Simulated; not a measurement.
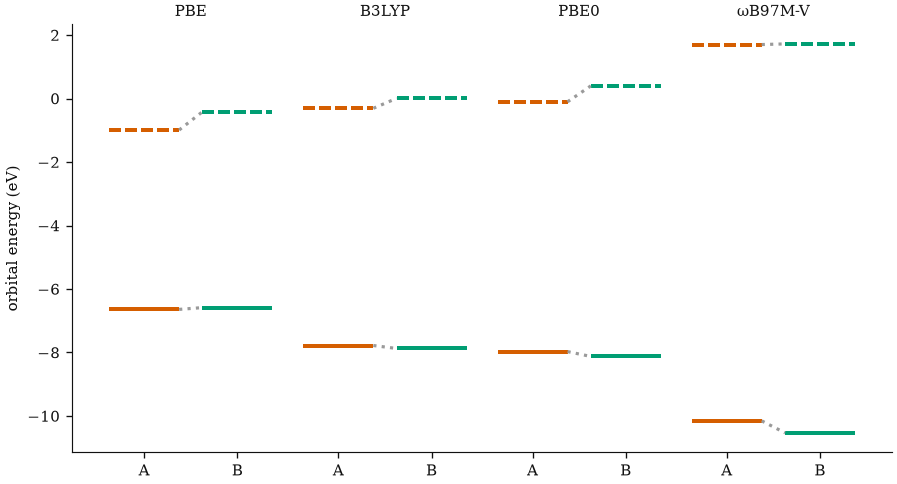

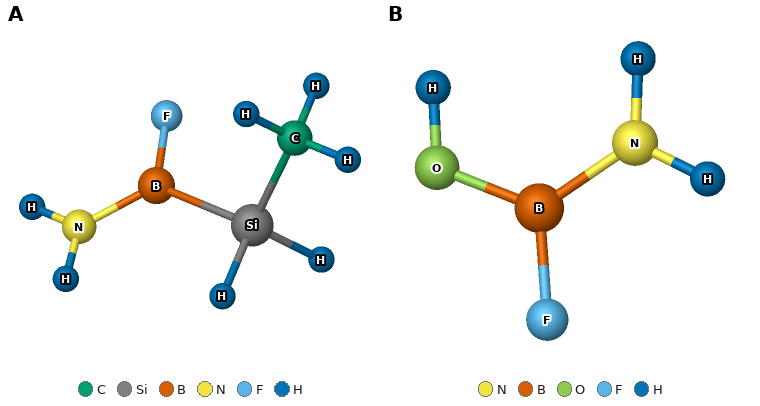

One change: A, CH₇BFNSi (SMILES C[SiH2]B(N)F), becomes B, BNH₃OF (SMILES NB(O)F). CH₅Si (bound through Si) on B is replaced by OH. HOMO (solid) and LUMO (dashed) computed in def2-TZVPP at PBE0-D4/def2-TZVP geometries, both minima by their frequencies, gas phase. Empty levels above zero depend strongly on the basis.

**What does the change do to HOMO and LUMO?**

PBE: the HOMO rises by 0.06 eV, the LUMO rises by 0.57 eV, and the separation goes from 5.65 to 6.17 eV. B3LYP: the HOMO falls by 0.09 eV, the LUMO rises by 0.31 eV, and the separation goes from 7.47 to 7.88 eV. PBE0: the HOMO falls by 0.15 eV, the LUMO rises by 0.50 eV, and the separation goes from 7.87 to 8.52 eV. ωB97M-V: the HOMO falls by 0.38 eV, the LUMO rises by 0.02 eV, and the separation goes from 11.85 to 12.25 eV.

**Do the functionals agree on the effect?**

Not on every direction; the HOMO shift lies between −0.38 and 0.06 eV and the LUMO shift between 0.02 and 0.57 eV, while the separations themselves differ by up to 6.2 eV between functionals.

Caveats: one conformer of each flexible molecule.
